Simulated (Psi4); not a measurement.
Polarizability calculation, with input and output: GeH2Cl2

GeH2Cl2, SMILES [Cl][GeH2][Cl], computed with PBE0/6-31G*, RKS (Psi4 1.11).

The geometry comes from this level: PBE0-D4/def2-TZVP.

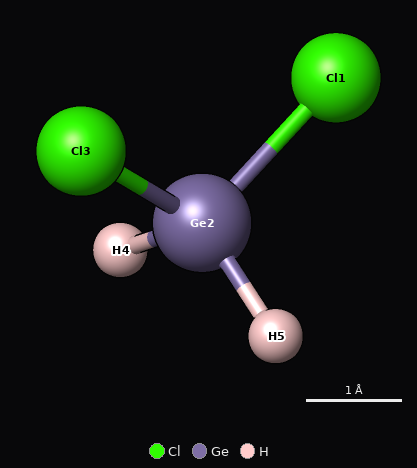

**Figure 1.** The structure as given in the input (ball-and-stick view, seen at a tilt; atoms are numbered from 1 in the order of the input). Sticks mark near contacts.

The input (job.in)
```
memory 1.6 GB

molecule system {
  0 1
  Cl    -1.771500    -0.157700     0.977200
  Ge     0.027400     0.080300    -0.156400
  Cl     1.579400    -1.030200     0.811000
  H     -0.198900    -0.525000    -1.541400
  H      0.413600     1.558900    -0.131900
  symmetry c1
}

set puream true
set scf_type pk
set dft_radial_points 15
set dft_spherical_points 26

energy_value, wavefunction = properties("pbe0/6-31G*", properties=['dipole_polarizabilities'], return_wfn=True)
print_variables()
```

Launch command:
```bash
psi4 -n 1 job.in job.out
```

Log
```
Psi4 1.11 release

   => Loading Basis Set <=

    Name: 6-31G*
    Role: ORBITAL
    Keyword: BASIS

         ---------------------------------------------------------
                                   SCF
                              RKS Reference
                        1 Threads,   1525 MiB Core
         ---------------------------------------------------------

  ==> Geometry <==

    Molecular point group: c1
    Full point group: C1

    Geometry (in Angstrom), charge = 0, multiplicity = 1:

       Center              X                  Y                   Z               Mass
    ------------   -----------------  -----------------  -----------------  -----------------
         CL          -1.740818179141     0.079227162475     0.639350510715    34.968852682000
         GE           0.058081820859     0.317227162475    -0.494249489285    73.921177761000
         CL           1.610081820859    -0.793272837525     0.473150510715    34.968852682000
         H           -0.168218179141    -0.288072837525    -1.879249489285     1.007825032230
         H            0.444281820859     1.795827162475    -0.469749489285     1.007825032230

  Running in c1 symmetry.

  Rotational constants: A =      0.26364  B =      0.07896  C =      0.06228 [cm^-1]
  Rotational constants: A =   7903.69898  B =   2367.15931  C =   1867.06410 [MHz]
  Nuclear repulsion =  347.600220461253969

  Charge       = 0
  Multiplicity = 1
  Electrons    = 68
  Nalpha       = 34
  Nbeta        = 34

  ==> Algorithm <==

  SCF Algorithm Type is PK.
  DIIS enabled.
  MOM disabled.
  Fractional occupation disabled.
  Guess Type is SAD.
  Energy threshold   = 1.00e-06
  Density threshold  = 1.00e-06
  Integral threshold = 1.00e-12

  ==> Primary Basis <==

  Basis Set: 6-31G*
    Blend: 6-31G*
    Number of shells: 32
    Number of basis functions: 72
    Number of Cartesian functions: 77
    Spherical Harmonics?: true
    Max angular momentum: 2

  ==> DFT Potential <==

   => LibXC <=

    Version 7.1.2

   => Composite Functional: PBE0 <=

    PBE0 Hyb-GGA Exchange-Correlation Functional

    Deriv               =              1
    GGA                 =           TRUE
    Meta                =          FALSE

    Exchange Hybrid     =           TRUE
    MP2 Hybrid          =          FALSE

   => Exchange Functionals <=

    0.7500   Perdew, Burke & Ernzerhof

   => Exact (HF) Exchange <=

    0.2500               HF

   => Correlation Functionals <=

    1.0000   Perdew, Burke & Ernzerhof

   => LibXC Density Thresholds  <==

    XC_HYB_GGA_XC_PBEH:  1.00E-15

   => Molecular Quadrature <=

    Radial Scheme          =       TREUTLER
    Pruning Scheme         =           NONE
    Nuclear Scheme         =       TREUTLER

    Blocking Scheme        =         OCTREE
    BS radius alpha        =              1
    Pruning alpha          =              1
    Radial Points          =             15
    Spherical Points       =             26
    Total Points           =           1900
    Total Blocks           =             29
    Max Points             =            150
    Max Functions          =             70
    Weights Tolerance      =       1.00E-15

  ==> Integral Setup <==

  Using in-core PK algorithm.
   Calculation information:
      Number of atoms:                   5
      Number of AO shells:              32
      Number of primitives:            105
      Number of atomic orbitals:        77
      Number of basis functions:        72

      Integral cutoff                 1.00e-12
      Number of threads:                 1

  Performing in-core PK
  Using 6909012 doubles for integral storage.
  We computed 120983 shell quartets total.
  Whereas there are 139656 unique shell quartets.

  ==> DiskJK: Disk-Based J/K Matrices <==

    J tasked:                  Yes
    K tasked:                  Yes
    wK tasked:                  No
    Memory [MiB]:             1140
    Schwarz Cutoff:          1E-12

  Cached 100.0% of DFT collocation blocks in 0.003 [GiB].

  Minimum eigenvalue in the overlap matrix is 1.8200390660E-02.
  Reciprocal condition number of the overlap matrix is 4.8606657734E-03.
    Using symmetric orthogonalization.

  ==> Pre-Iterations <==

  SCF Guess: Superposition of Atomic Densities via on-the-fly atomic UHF (no occupation information).

   -------------------------
    Irrep   Nso     Nmo
   -------------------------
     A         72      72
   -------------------------
    Total      72      72
   -------------------------

  ==> Iterations <==

                        Total Energy        Delta E     RMS |[F,P]|

   @RKS iter SAD: -2994.75085617212744   -2.99475e+03   0.00000e+00
   @RKS iter   1: -2996.63313166054877   -1.88228e+00   3.67879e-02 ADIIS/DIIS
   @RKS iter   2: -2994.77256115435330    1.86057e+00   6.23399e-02 ADIIS/DIIS
   @RKS iter   3: -2997.96720073810184   -3.19464e+00   4.84609e-03 ADIIS/DIIS
   @RKS iter   4: -2997.98815788910724   -2.09572e-02   1.64423e-04 ADIIS/DIIS
   @RKS iter   5: -2997.98822626147876   -6.83724e-05   8.75496e-05 DIIS
   @RKS iter   6: -2997.98824823639598   -2.19749e-05   1.22134e-05 DIIS
   @RKS iter   7: -2997.98824867301346   -4.36617e-07   3.44141e-06 DIIS
   @RKS iter   8: -2997.98824870026056   -2.72471e-08   4.59167e-07 DIIS
  Energy and wave function converged.

  ==> Post-Iterations <==

   Electrons on quadrature grid:
      Ntotal   =   67.8462245774 ; deviation = -1.538e-01

    Orbital Energies [Eh]
    ---------------------

    Doubly Occupied:

       1A   -399.715514     2A   -101.693709     3A   -101.693696
       4A    -49.904850     5A    -44.451475     6A    -44.450594
       7A    -44.449614     8A     -9.542576     9A     -9.542549
      10A     -7.282845    11A     -7.282825    12A     -7.276030
      13A     -7.276014    14A     -7.275480    15A     -7.275463
      16A     -6.372924    17A     -4.546413    18A     -4.543258
      19A     -4.539931    20A     -1.310003    21A     -1.308136
      22A     -1.302120    23A     -1.301798    24A     -1.301153
      25A     -0.863619    26A     -0.837849    27A     -0.591034
      28A     -0.426246    29A     -0.420291    30A     -0.420123
      31A     -0.348476    32A     -0.345785    33A     -0.336912
      34A     -0.329742

    Virtual:

      35A     -0.025577    36A     -0.007489    37A      0.040530
      38A      0.100911    39A      0.115706    40A      0.149926
      41A      0.160684    42A      0.175521    43A      0.362803
      44A      0.364458    45A      0.366281    46A      0.403485
      47A      0.470875    48A      0.494485    49A      0.494683
      50A      0.523952    51A      0.560134    52A      0.588733
      53A      0.626229    54A      0.682464    55A      0.704580
      56A      0.874456    57A      0.876363    58A      0.877852
      59A      0.881468    60A      0.891547    61A      0.929183
      62A      0.966972    63A      0.977262    64A      1.029196
      65A      1.127306    66A      1.255024    67A      1.271781
      68A      3.322015    69A      3.338088    70A      3.424367
      71A      3.449772    72A      3.473328

    Final Occupation by Irrep:
              A
    DOCC [    34 ]
    NA   [    34 ]
    NB   [    34 ]

  @RKS Final Energy: -2997.98824870026056

   => Energetics <=

    Nuclear Repulsion Energy =            347.6002204612539686
    One-Electron Energy =               -4857.9731459003160126
    Two-Electron Energy =                1615.0172030602839186
    DFT Exchange-Correlation Energy =    -102.6325263214825156
    Empirical Dispersion Energy =           0.0000000000000000
    VV10 Nonlocal Energy =                  0.0000000000000000
    Total Energy =                      -2997.9882487002605558

Computation Completed

Properties will be evaluated at   0.000000,   0.000000,   0.000000 [a0]

Properties computed using the PBE0 density matrix

 Multipole Moments:

 ------------------------------------------------------------------------------------
     Multipole            Electronic (a.u.)      Nuclear  (a.u.)        Total (a.u.)
 ------------------------------------------------------------------------------------

 L = 1.  Multiply by 2.5417464519 to convert [e a0] to [Debye]
 Dipole X            :          0.2527693           -0.1659863            0.0867829
 Dipole Y            :          1.3806582           -0.9066017            0.4740565
 Dipole Z            :         -2.1512821            1.4126359           -0.7386462
 Magnitude           :                                                    0.8819632

 ------------------------------------------------------------------------------------

         ---------------------------------------------------------
                       CPSCF Linear Response Solver
         ---------------------------------------------------------

   ==> Requested Responses <==

    Dipole polarizabilities

   ==> Coupled-Perturbed RKS Solver <==

    Maxiter             =         100
    Convergence         =   1.000E-06
    Number of equations =           3
   -----------------------------------------------------
     Iter   Residual RMS      Max RMS  Remain  Time [s]
   -----------------------------------------------------
    Guess      2.572e+00    2.586e+00       3         0
        1      8.078e-01    9.442e-01       3         0
        2      2.407e-01    2.742e-01       3         0
        3      5.744e-02    7.546e-02       3         0
        4      1.273e-02    1.443e-02       3         1
        5      2.688e-03    2.736e-03       3         1
        6      5.743e-04    7.075e-04       3         1
        7      1.578e-04    1.997e-04       3         1
        8      3.741e-05    4.217e-05       3         1
        9      7.427e-06    8.190e-06       3         1
       10      1.413e-06    1.728e-06       2         1
       11      4.702e-07    3.009e-07       0         1
   -----------------------------------------------------

    Solver has converged.

   ==> Response Properties <==

    => Dipole polarizabilities <=

              X          Y          Z
    ----- ---------- ---------- ----------
      X     52.77895   -4.43313   -1.58257
      Y     -4.43312   37.62484   -3.35149
      Z     -1.58257   -3.35149   39.69660

	total time  =          3 seconds =       0.05 minutes

  Variable Map:
  ----------------------------------------------------------------------------
  "CURRENT ENERGY"              =>   -2997.988248700261
  "CURRENT REFERENCE ENERGY"    =>   -2997.988248700261
  "DD SOLVATION ENERGY"         =>       0.000000000000
  "DFT FUNCTIONAL TOTAL ENERGY" =>   -2997.988248700261
  "DFT TOTAL ENERGY"            =>   -2997.988248700261
  "DFT VV10 ENERGY"             =>       0.000000000000
  "DFT XC ENERGY"               =>    -102.632526321483
  "DIPOLE POLARIZABILITY XX"    =>      52.778952445780
  "DIPOLE POLARIZABILITY XY"    =>      -4.433125814473
  "DIPOLE POLARIZABILITY XZ"    =>      -1.582571730066
  "DIPOLE POLARIZABILITY YX"    =>      -4.433122950781
  "DIPOLE POLARIZABILITY YY"    =>      37.624836444773
  "DIPOLE POLARIZABILITY YZ"    =>      -3.351493678162
  "DIPOLE POLARIZABILITY ZX"    =>      -1.582571657273
  "DIPOLE POLARIZABILITY ZY"    =>      -3.351494659299
  "DIPOLE POLARIZABILITY ZZ"    =>      39.696595459987
  "GRID ELECTRONS ALPHA"        =>      33.923112288716
  "GRID ELECTRONS BETA"         =>      33.923112288716
  "GRID ELECTRONS TOTAL"        =>      67.846224577432
  "NUCLEAR REPULSION ENERGY"    =>     347.600220461254
  "ONE-ELECTRON ENERGY"         =>   -4857.973145900316
  "PCM POLARIZATION ENERGY"     =>       0.000000000000
  "PE ENERGY"                   =>       0.000000000000
  "SCF ITERATION ENERGY"        =>   -2997.988248700261
  "SCF ITERATIONS"              =>       8.000000000000
  "SCF TOTAL ENERGY"            =>   -2997.988248700261
  "TWO-ELECTRON ENERGY"         =>    1615.017203060284
  "XC GRID RADIAL POINTS"       =>      15.000000000000
  "XC GRID SPHERICAL POINTS"    =>      26.000000000000
  "XC GRID TOTAL POINTS"        =>    1900.000000000000

  Array Variable Map:
  ----------------------------------------------------------------------------
  "PBE0 DIPOLE"                 =>       0.086782933257 ... -0.738646207471 1 by 3
  "SCF DIPOLE"                  =>       0.086782933257 ... -0.738646207471 1 by 3
  "SCF TOTAL ENERGIES"          =>   -2994.750856172127 ... -2997.988248700261 1 by 9

    Psi4 run time: 0:00:02.68
```

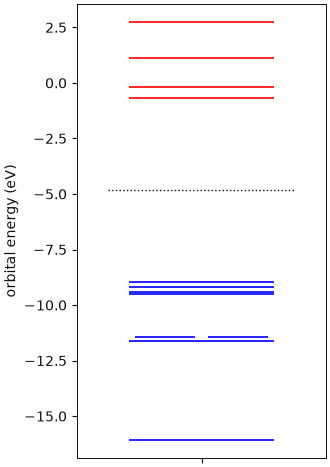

**Figure 2.** Orbital energies near the frontier; the dotted line parts filled from empty levels, and levels within 0.02 eV of each other stand side by side. Highest filled −8.97 eV, lowest empty −0.70 eV, 8.27 eV apart.

Summary

| quantity | value |
| --- | --- |
| outcome | converged |
| total energy | −2997.988249 hartree |
| basis functions | 72 |
| HOMO | −8.97 eV |
| LUMO | −0.70 eV |
| dipole moment | 2.24 D |
| hardware | 1 thread of INTEL XEON PLATINUM @ 2.10GHz (Emerald Rapids), 24 GiB of memory available, shared host |
| wall time | 3.6 s |
| peak memory | 0.26 GiB |

Notes

These settings are looser than, or depart from, a standard set-up, so the numbers are not reference values for this system.
